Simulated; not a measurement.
# Cl on W(110): change of the work function, part 2 of 4

Wanted: Δφ(θ) for Cl/W(110), starting from the hollow site.

Plane-wave DFT, PBE, built-in PAW.

So far, work function, upper face (eV): step 2 (the clean slab) 4.84.

## Step 3: Adsorbate added, k-mesh 4×4×1, coverage 0.111 ML

System of this step: W36Cl (Cl/W(110)). The cell holds 37 atoms: 36 W and 1 Cl. Cell: a = 8.210 Å, b = 8.210 Å, c = 26.954 Å, α = 90.0°, β = 90.0°, γ = 70.5°. Vacuum lies along c.

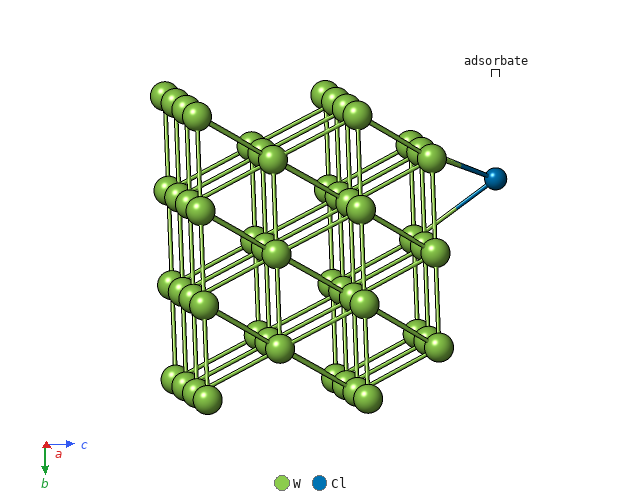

The cell of this step (tungsten green, chlorine blue). Some periodic images of atoms are drawn too.

The clean slab as it ended is repeated in the plane and the adsorbate is set on one face; the cell's size fixes the coverage, and the k-mesh shrinks with it to keep the sampling density about even. Adsorbate and upper layers relax, since the dipole depends on the height.

input.yaml

```yaml
crystal:
  lattice:
    - [6.7033722855, -4.74, 0.0]
    - [6.7033722855, 4.74, 0.0]
    - [0.0, 0.0, 26.9540398321]
  atoms:
    - { symbol: W, position: [0.0, 0.0, 0.3339017103] }
    - { symbol: W, position: [0.1666666667, 0.1666666667, 0.4168005056] }
    - { symbol: W, position: [0.0, 0.0, 0.5011045757] }
    - { symbol: W, position: [0.1666666667, 0.1666666667, 0.582434458] }
    - { symbol: W, position: [0.0, 0.3333333333, 0.3339017103] }
    - { symbol: W, position: [0.1666666667, 0.5, 0.4168005056] }
    - { symbol: W, position: [0.0, 0.3333333333, 0.5011045757] }
    - { symbol: W, position: [0.1666666667, 0.5, 0.582434458] }
    - { symbol: W, position: [0.0, 0.6666666667, 0.3339017103] }
    - { symbol: W, position: [0.1666666667, 0.8333333333, 0.4168005056] }
    - { symbol: W, position: [0.0, 0.6666666667, 0.5011045757] }
    - { symbol: W, position: [0.1666666667, 0.8333333333, 0.582434458] }
    - { symbol: W, position: [0.3333333333, 0.0, 0.3339017103] }
    - { symbol: W, position: [0.5, 0.1666666667, 0.4168005056] }
    - { symbol: W, position: [0.3333333333, 0.0, 0.5011045757] }
    - { symbol: W, position: [0.5, 0.1666666667, 0.582434458] }
    - { symbol: W, position: [0.3333333333, 0.3333333333, 0.3339017103] }
    - { symbol: W, position: [0.5, 0.5, 0.4168005056] }
    - { symbol: W, position: [0.3333333333, 0.3333333333, 0.5011045757] }
    - { symbol: W, position: [0.5, 0.5, 0.582434458] }
    - { symbol: W, position: [0.3333333333, 0.6666666667, 0.3339017103] }
    - { symbol: W, position: [0.5, 0.8333333333, 0.4168005056] }
    - { symbol: W, position: [0.3333333333, 0.6666666667, 0.5011045757] }
    - { symbol: W, position: [0.5, 0.8333333333, 0.582434458] }
    - { symbol: W, position: [0.6666666667, 0.0, 0.3339017103] }
    - { symbol: W, position: [0.8333333333, 0.1666666667, 0.4168005056] }
    - { symbol: W, position: [0.6666666667, 0.0, 0.5011045757] }
    - { symbol: W, position: [0.8333333333, 0.1666666667, 0.582434458] }
    - { symbol: W, position: [0.6666666667, 0.3333333333, 0.3339017103] }
    - { symbol: W, position: [0.8333333333, 0.5, 0.4168005056] }
    - { symbol: W, position: [0.6666666667, 0.3333333333, 0.5011045757] }
    - { symbol: W, position: [0.8333333333, 0.5, 0.582434458] }
    - { symbol: W, position: [0.6666666667, 0.6666666667, 0.3339017103] }
    - { symbol: W, position: [0.8333333333, 0.8333333333, 0.4168005056] }
    - { symbol: W, position: [0.6666666667, 0.6666666667, 0.5011045757] }
    - { symbol: W, position: [0.8333333333, 0.8333333333, 0.582434458] }
    - { symbol: Cl, position: [0.28, 0.28, 0.6660982897] }
kpoints:
  mp_grid: { grid: [4, 4, 1] }
hamiltonian:
  xc: pbe
scf:
  occupations: { method: fermi_dirac, width: 0.1 }
  convergence: { dr2_threshold: 1.0e-08 }
efield:
  axis: 3
  dipole_correction: true
  ramp_position: 0.97
  ramp_width: 0.06
relax:
  f_tol: 0.02
  max_steps: 60
  constraints:
    - { sites: [0, 1, 4, 5, 8, 9, 12, 13, 16, 17, 20, 21, 24, 25, 28, 29, 32, 33] }
output:
  write_potential: true
  write_density: true
  volumetric_format: npy
```

On the command line:

```
$ dft run input.yaml --threads 4 --pin off --max-ram 16384MiB --backend cpu --events-out ev --progress --plain --runs-dir out
```

Numbers of over 12 decimals in the logs are rounded to 6 here.

Output:

```text
[...]
Crystal: 37 atoms, lattice volume = 1712.874 Å³
Basis set: ecut = 420 eV, 33499 PW (Γ), exchange–correlation on 120×120×384 points (8 copies of the dense FFT grid, shifted against one another)
Bands: 307, of which v1, the nominal top of the filled ones, is band 256 counted from 1 (255 counted from 0)
Symmetry: 2 space group operations
[...]
k-points: 7 of 16 (time reversal used)
[...]
SCF iter   1: F=—  HF=-374910.735585 eV  |F-HF|=—  |Δ(HF+E_count)|=         —  Δρ=9.25e-3  dr2=1.76e1  ethr=1.77e-3  p=0.020 e·Å  D=2.14e-3 V/Å  ΔV_dip=-0.06 eV  dr2_dipole=9.44e-4  V_vac-E_F(+/−)=4.99/5.05 eV  ⟨swp⟩=10.6  Hψ=11383  notcnv=0
[...]
SCF iter  11: F=-374909.937418 eV  HF=-374909.937418 eV  |F-HF|=1.05e-8  |Δ(HF+E_count)|=   3.90e-9  Δρ=1.92e-7  dr2=1.25e-9  ethr=1.96e-12  p=0.002 e·Å  D=2.40e-4 V/Å  ΔV_dip=-0.01 eV  dr2_dipole=8.30e-13  V_vac-E_F(+/−)=4.89/4.90 eV  ⟨swp⟩=10.7  Hψ=14268  notcnv=0
SCF 1 converged in 11 iterations: F = -374909.937418 eV  dr2 = 1.25e-9
[...]
relax step   1: F+E_penalty+E_count = -374909.93741846 eV  Δ(F+E_penalty+E_count) = +0.000e0 eV  max|allowed force component| = 1.374e0 eV/Å  Δτ_max = 0.0000 Å  (11 SCF iters, accepted)
[...]
SCF iter  10: F=-374910.158645 eV  HF=-374910.158645 eV  |F-HF|=1.14e-8  |Δ(HF+E_count)|=   2.88e-8  Δρ=2.37e-7  dr2=1.76e-9  ethr=1.96e-12  p=0.072 e·Å  D=7.60e-3 V/Å  ΔV_dip=-0.20 eV  dr2_dipole=1.94e-11  V_vac-E_F(+/−)=4.69/4.90 eV  ⟨swp⟩=11.3  Hψ=14928  notcnv=0
SCF 2 converged in 10 iterations: F = -374910.158645 eV  dr2 = 1.76e-9
[...]
relax step   2: F+E_penalty+E_count = -374910.15864492 eV  Δ(F+E_penalty+E_count) = -2.212e-1 eV  max|allowed force component| = 5.826e-1 eV/Å  Δτ_max = 0.1970 Å  (10 SCF iters, accepted)
SCF iter   1: F=—  HF=-374910.253054 eV  |F-HF|=—  |Δ(HF+E_count)|=         —  Δρ=2.47e-3  dr2=2.35e-1  ethr=7.27e-4  p=0.072 e·Å  D=7.60e-3 V/Å  ΔV_dip=-0.20 eV  dr2_dipole=4.86e-2  V_vac-E_F(+/−)=4.69/4.89 eV  ⟨swp⟩=4.3  Hψ=4139  notcnv=0
[...]
SCF iter   9: F=-374910.230895 eV  HF=-374910.230895 eV  |F-HF|=3.31e-8  |Δ(HF+E_count)|=   3.36e-8  Δρ=4.19e-7  dr2=4.98e-9  ethr=1.96e-12  p=0.101 e·Å  D=1.07e-2 V/Å  ΔV_dip=-0.29 eV  dr2_dipole=5.83e-10  V_vac-E_F(+/−)=4.61/4.90 eV  ⟨swp⟩=11.6  Hψ=16268  notcnv=0
SCF 3 converged in 9 iterations: F = -374910.230895 eV  dr2 = 4.98e-9
relax step   3: F+E_penalty+E_count = -374910.23089474 eV  Δ(F+E_penalty+E_count) = -7.225e-2 eV  max|allowed force component| = 3.204e-1 eV/Å  Δτ_max = 0.1517 Å  (9 SCF iters, accepted)
[...]
relax step   4: F+E_penalty+E_count = -374910.24161800 eV  Δ(F+E_penalty+E_count) = -1.072e-2 eV  max|allowed force component| = 5.082e-2 eV/Å  Δτ_max = 0.0449 Å  (8 SCF iters, accepted)
SCF iter   1: F=—  HF=-374910.240191 eV  |F-HF|=—  |Δ(HF+E_count)|=         —  Δρ=2.33e-4  dr2=7.23e-4  ethr=1.42e-6  p=0.092 e·Å  D=9.75e-3 V/Å  ΔV_dip=-0.26 eV  dr2_dipole=3.02e-7  V_vac-E_F(+/−)=4.64/4.90 eV  ⟨swp⟩=3.0  Hψ=3731  notcnv=0
[...]
SCF iter   7: F=-374910.242535 eV  HF=-374910.242535 eV  |F-HF|=5.30e-9  |Δ(HF+E_count)|=   2.46e-8  Δρ=1.79e-7  dr2=8.00e-10  ethr=1.96e-12  p=0.092 e·Å  D=9.71e-3 V/Å  ΔV_dip=-0.26 eV  dr2_dipole=2.09e-12  V_vac-E_F(+/−)=4.64/4.90 eV  ⟨swp⟩=11.4  Hψ=15596  notcnv=0
SCF 5 converged in 7 iterations: F = -374910.242535 eV  dr2 = 8.00e-10
relax step   5: F+E_penalty+E_count = -374910.24253479 eV  Δ(F+E_penalty+E_count) = -9.168e-4 eV  max|allowed force component| = 5.700e-3 eV/Å  Δτ_max = 0.0056 Å  (7 SCF iters, accepted)
NSCF: frozen V_eff on 7 k-points
[...]
SCF converged after 7 iterations
Free energy (F): -374910.242535 eV
[...]
Internal energy: -374909.386074 eV  (E = F + TS)
E sigma→0 (E₀):  -374909.814304 eV
Entropy (-TS):   -0.856461 eV (-23.148 meV/atom)
Fermi energy:    4.563038 eV
Dipole field:    D = 0.009713 V/Å  (p = 0.091942 e·Å, saw-weighted, corrected)
Work function:   Φ+ = 4.6368 eV   Φ− = 4.8986 eV
[...]
--- Forces (eV/Å), atoms counted from 1 ---
  atom   1  W      0.00450223     0.00000000     0.38721361
  atom   2  W      0.05646889     0.00000000    -0.30853361
  atom   3  W      0.00108377     0.00000000    -0.00098248
  atom   4  W     -0.00101184     0.00000000    -0.00203186
  atom   5  W      0.00915504    -0.02125966     0.34583569
  atom   6  W      0.01026326    -0.01488915    -0.31688646
  atom   7  W      0.00233377    -0.00352624     0.00364770
  atom   8  W     -0.00006810     0.00008729    -0.00129342
  atom   9  W     -0.00735347    -0.03703494     0.36543665
  atom  10  W      0.02999389     0.02001990    -0.36855305
  atom  11  W      0.00144625     0.00259261    -0.00125724
  atom  12  W     -0.00099275     0.00006857     0.00137764
  atom  13  W      0.00915504     0.02125966     0.34583569
  atom  14  W      0.01026326     0.01488915    -0.31688646
  atom  15  W      0.00233377     0.00352624     0.00364770
  atom  16  W     -0.00006810    -0.00008729    -0.00129342
  atom  17  W     -0.01957569     0.00000000     0.33455685
  atom  18  W     -0.01709837     0.00000000    -0.35262523
  atom  19  W      0.00153495     0.00000000     0.00278925
  atom  20  W      0.00006426     0.00000000    -0.00569988
  atom  21  W     -0.02019197    -0.02232912     0.34481214
  atom  22  W     -0.03244151    -0.01663404    -0.39630007
  atom  23  W      0.00024948    -0.00022076     0.00089768
  atom  24  W     -0.00065278    -0.00299145    -0.00140964
  atom  25  W     -0.00735347     0.03703494     0.36543665
  atom  26  W      0.02999389    -0.02001990    -0.36855305
  atom  27  W      0.00144625    -0.00259261    -0.00125724
  atom  28  W     -0.00099275    -0.00006857     0.00137764
  atom  29  W     -0.02019197     0.02232912     0.34481214
  atom  30  W     -0.03244151     0.01663404    -0.39630007
  atom  31  W      0.00024948     0.00022076     0.00089768
  atom  32  W     -0.00065278     0.00299145    -0.00140964
  atom  33  W      0.02845716     0.00000000     0.38911407
  atom  34  W     -0.04038367     0.00000000    -0.40337048
  atom  35  W      0.00049644     0.00000000     0.00194491
  atom  36  W      0.00060430     0.00000000     0.00537535
  atom  37  Cl     0.00138854     0.00000000    -0.00036614
  max |Σ_I F_I| component: 1.32e-5 eV/Å
--- Band table (eV; the first three rows and the last of 7) ---
  k-point 0: bands = [... 252 lower, 4.3218, 4.3370, 4.3639, 4.3952, 5.0100, 5.0791, 5.0867, 5.3467, ... 47 higher]
  k-point 1: bands = [... 252 lower, 4.5287, 4.5780, 4.6076, 4.6499, 4.6969, 4.7414, 4.8185, 4.9130, ... 47 higher]
  k-point 2: bands = [... 252 lower, 4.5665, 4.5782, 4.5954, 4.6226, 4.7041, 4.7429, 4.8373, 4.8873, ... 47 higher]
  k-point 6: bands = [... 252 lower, 4.0605, 4.1087, 4.2868, 4.3490, 4.3719, 4.4114, 4.4837, 4.6341, ... 47 higher]
--- Relaxed structure (5 steps of the walk, 5 accepted, 0 SCFs on fresh bases) ---
  F+E_penalty+E_count = -374910.24253479 eV   max|allowed force component| = 5.700e-3 eV/Å
  atoms:
    - { symbol: W, position: [0.0, 0.0, 0.3339017103] }
    - { symbol: W, position: [0.1666666667, 0.1666666667, 0.4168005056] }
    - { symbol: W, position: [0.000591434, 0.000591434, 0.500869] }
    - { symbol: W, position: [0.162304, 0.162304, 0.583583] }
    - { symbol: W, position: [-2.7755575615628914e-17, 0.333333, 0.3339017103] }
    - { symbol: W, position: [0.166667, 0.5, 0.4168005056] }
    - { symbol: W, position: [0.000694725, 0.333891, 0.501333] }
    - { symbol: W, position: [0.167977, 0.502123, 0.583514] }
    - { symbol: W, position: [0.0, 0.6666666667, 0.3339017103] }
    - { symbol: W, position: [0.166667, 0.8333333333, 0.4168005056] }
    - { symbol: W, position: [-0.000493378, 0.667805, 0.500661] }
    - { symbol: W, position: [0.168723, 0.832747, 0.582172] }
    - { symbol: W, position: [0.333333, -2.7755575615628914e-17, 0.3339017103] }
    - { symbol: W, position: [0.5, 0.166667, 0.4168005056] }
    - { symbol: W, position: [0.333891, 0.000694725, 0.501333] }
    - { symbol: W, position: [0.502123, 0.167977, 0.583514] }
    - { symbol: W, position: [0.3333333333, 0.3333333333, 0.3339017103] }
    - { symbol: W, position: [0.5, 0.5, 0.4168005056] }
    - { symbol: W, position: [0.333248, 0.333248, 0.501474] }
    - { symbol: W, position: [0.503545, 0.503545, 0.581904] }
    - { symbol: W, position: [0.333333, 0.6666666667, 0.3339017103] }
    - { symbol: W, position: [0.500000, 0.833333, 0.4168005056] }
    - { symbol: W, position: [0.332489, 0.666710, 0.500926] }
    - { symbol: W, position: [0.500582, 0.832900, 0.581929] }
    - { symbol: W, position: [0.6666666667, 0.0, 0.3339017103] }
    - { symbol: W, position: [0.8333333333, 0.166667, 0.4168005056] }
    - { symbol: W, position: [0.667805, -0.000493378, 0.500661] }
    - { symbol: W, position: [0.832747, 0.168723, 0.582172] }
    - { symbol: W, position: [0.6666666667, 0.333333, 0.3339017103] }
    - { symbol: W, position: [0.833333, 0.500000, 0.4168005056] }
    - { symbol: W, position: [0.666710, 0.332489, 0.500926] }
    - { symbol: W, position: [0.832900, 0.500582, 0.581929] }
    - { symbol: W, position: [0.6666666667, 0.6666666667, 0.3339017103] }
    - { symbol: W, position: [0.8333333333, 0.8333333333, 0.4168005056] }
    - { symbol: W, position: [0.666558, 0.666558, 0.500962] }
    - { symbol: W, position: [0.833977, 0.833977, 0.581676] }
    - { symbol: Cl, position: [0.280392, 0.280392, 0.655101] }
```

Run time: 15 min. Hardware: 4 threads of Arm Neoverse V1, shared host; peak memory 9.5 GiB; 60 min of CPU time.

This run has no spin polarisation although its electron count is odd.

The steps of the relaxation:

```tsv
step	energy less that of the first step (eV)	largest force component (eV/Å)
1	0.0000	1.3741
2	-0.2212	0.5826
3	-0.2935	0.3204
4	-0.3042	0.0508
5	-0.3051	0.0057
```

Forces are held to the 2 operations that the run works with; a distortion that breaks them can't arise in this run.

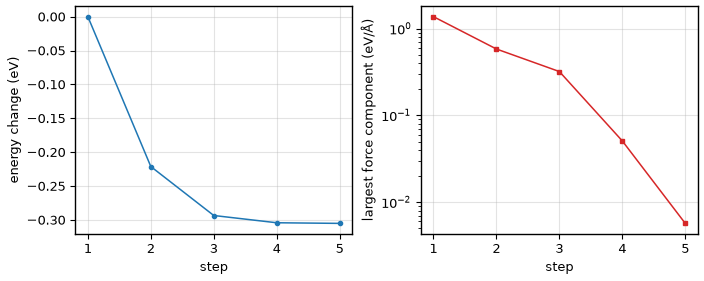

Energy and largest force along the relaxation.

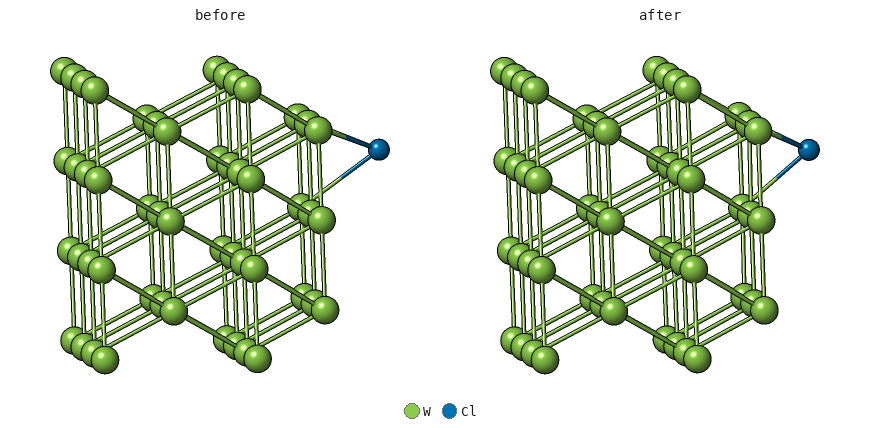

Before and after, at one scale.

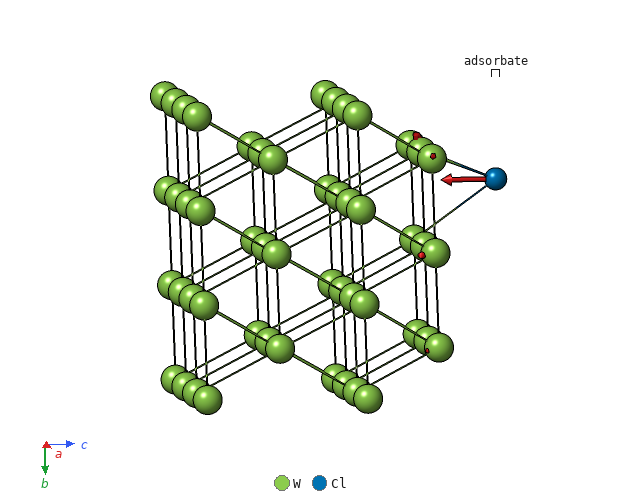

Displacements in the relaxation, exaggerated; the longest in the cell stands for 0.30 Å. Some periodic images of atoms are drawn too.

The atoms that moved most (Å):

```tsv
atom	dx	dy	dz	length
Cl37	0.005	0.000	-0.296	0.296
W4	-0.058	0.000	0.031	0.066
W20	0.048	0.000	-0.014	0.050
W8	0.023	0.004	0.029	0.037
W16	0.023	-0.004	0.029	0.037
W36	0.009	0.000	-0.020	0.022
W28	0.010	0.013	-0.007	0.017
W12	0.010	-0.013	-0.007	0.017
```

Final coordinates:

```xyz
37
Lattice="6.7034 -4.7400 0.0000 6.7034 4.7400 0.0000 0.0000 0.0000 26.9540" Properties=species:S:1:pos:R:3
W     0.0000    0.0000    9.0000
W     2.2345    0.0000   11.2345
W     0.0079    0.0000   13.5004
W     2.1760    0.0000   15.7299
W     2.2345    1.5800    9.0000
W     4.4689    1.5800   11.2345
W     2.2429    1.5794   13.5129
W     4.4919    1.5839   15.7281
W     4.4689    3.1600    9.0000
W     6.7034    3.1600   11.2345
W     4.4732    3.1677   13.4948
W     6.7132    3.1475   15.6919
W     2.2345   -1.5800    9.0000
W     4.4689   -1.5800   11.2345
W     2.2429   -1.5794   13.5129
W     4.4919   -1.5839   15.7281
W     4.4689    0.0000    9.0000
W     6.7034    0.0000   11.2345
W     4.4678    0.0000   13.5168
W     6.7509    0.0000   15.6847
W     6.7034    1.5800    9.0000
W     8.9378    1.5800   11.2345
W     6.6980    1.5842   13.5020
W     8.9388    1.5752   15.6853
W     4.4689   -3.1600    9.0000
W     6.7034   -3.1600   11.2345
W     4.4732   -3.1677   13.4948
W     6.7132   -3.1475   15.6919
W     6.7034   -1.5800    9.0000
W     8.9378   -1.5800   11.2345
W     6.6980   -1.5842   13.5020
W     8.9388   -1.5752   15.6853
W     8.9378    0.0000    9.0000
W    11.1723    0.0000   11.2345
W     8.9364    0.0000   13.5029
W    11.1809    0.0000   15.6785
Cl    3.7591    0.0000   17.6576
```

This step gave:

```
energy at zero smearing        : -374909.8143 eV
work function, upper face      : 4.637 eV
dipole along the normal        : 0.09194 e·Å
step between the vacuum levels : -0.2618 eV
```

Running mean over 2.234 Å of the planar mean; the ramp of the sawtooth is left out. Electron's electrostatic potential energy less the Fermi level against z:

```tsv
z (Å)	electron's electrostatic potential energy less the Fermi level (eV)
4	4.90
6	4.75
8	-5.76
10	-12.6
12	-12.5
14	-12.9
16	-11.7
18	2.94
20	4.62
22	4.64
```

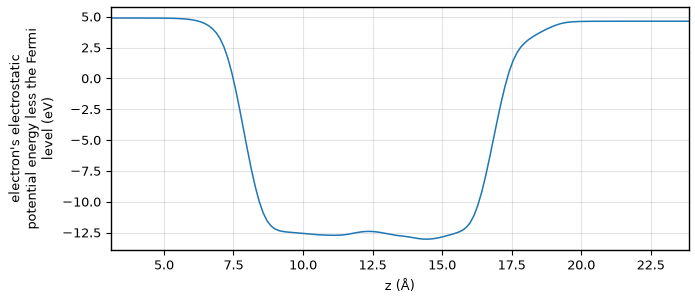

Electron's electrostatic potential energy less the Fermi level, plotted against z.

The relaxation took 5 steps and lowered the energy by 0.31 eV; the largest force on the free atoms ends at 0.0057 eV/Å.

The covered face has 4.64 eV, -0.21 eV against the clean one; the bare back face has moved by -0.00 eV, a measure of how thin the slab is.

(Part 2 of 4 ends here.)

[Logs are printed without paths, hosts, clocks, repeated set-up lines and the standing remarks that a program may print on its own settings, such as how far it seeks lower states.]

[Hosts, paths, dates, database ids (printed as entryN), source tags and the programs' standing remarks are cut or masked in the printed files.]

[Maps of the electrostatic potential energy from the program leave out the sawtooth potential of an applied field or a dipole correction, so their vacuum need not be flat; planar profiles and work functions include it.]
